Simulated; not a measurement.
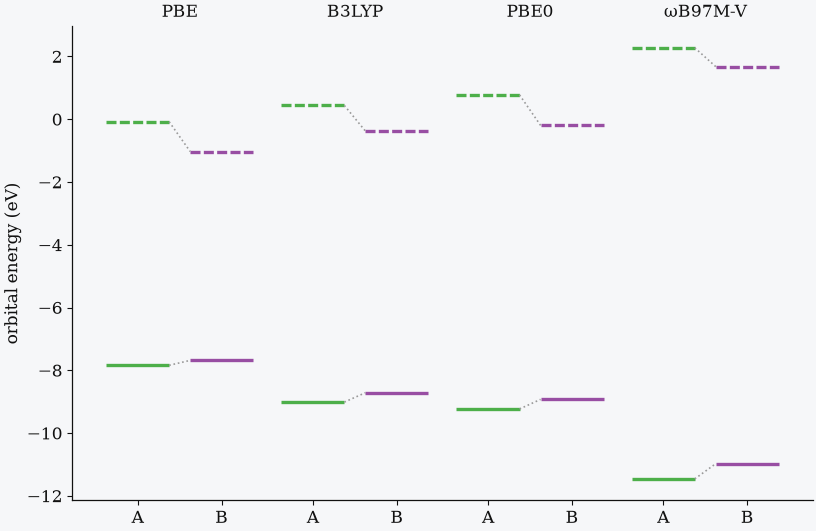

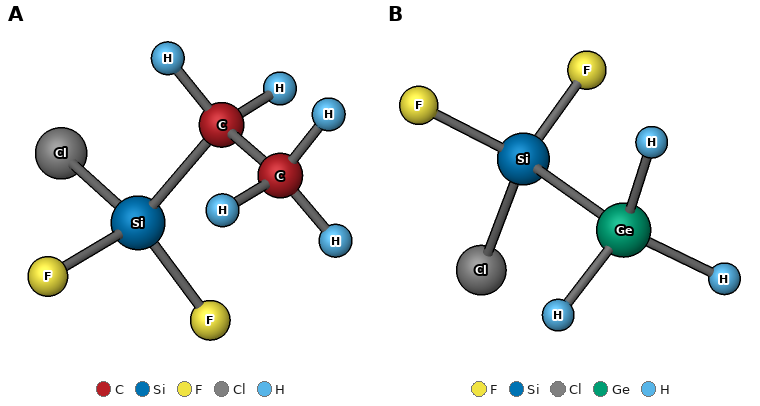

One change: A, C₂H₅ClF₂Si (SMILES CC[Si](F)(F)Cl), becomes B, GeSiH₃ClF₂ (SMILES F[Si](F)(Cl)[GeH3]). C₂H₅ on Si is replaced by GeH₃. HOMO (solid) and LUMO (dashed) computed in def2-TZVPP at PBE0-D4/def2-TZVP geometries, both minima by their frequencies, gas phase. Empty levels above zero depend strongly on the basis.

Q: What does the change do to HOMO and LUMO?

A: PBE: the HOMO rises by 0.16 eV, the LUMO falls by 0.95 eV, and the separation goes from 7.76 to 6.66 eV. B3LYP: the HOMO rises by 0.30 eV, the LUMO falls by 0.81 eV, and the separation goes from 9.45 to 8.34 eV. PBE0: the HOMO rises by 0.31 eV, the LUMO falls by 0.97 eV, and the separation goes from 10.01 to 8.73 eV. ωB97M-V: the HOMO rises by 0.49 eV, the LUMO falls by 0.60 eV, and the separation goes from 13.74 to 12.65 eV.

Q: Do the functionals agree on the effect?

A: They agree on the direction for both levels; the HOMO shift lies between 0.16 and 0.49 eV and the LUMO shift between −0.97 and −0.60 eV, while the separations themselves differ by up to 6.0 eV between functionals.

Caveats: one conformer of each flexible molecule.
